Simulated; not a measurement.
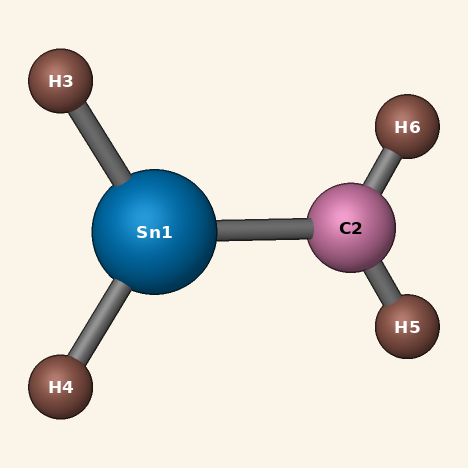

Numbered structure. Computed geometry: PBE0-D4/def2-TZVP optimisation.

Which atoms are bonded, and how long are the bonds?

```tsv
bond	length (Å)
Sn1–C2	1.948
Sn1–H3	1.694
Sn1–H4	1.694
C2–H5	1.082
C2–H6	1.082
```

The PBE0-D4/def2-TZVP relaxation behind this (6 atoms in its input) took 6.5 s of wall time on 2 threads (processor not recorded). The program was a development build.
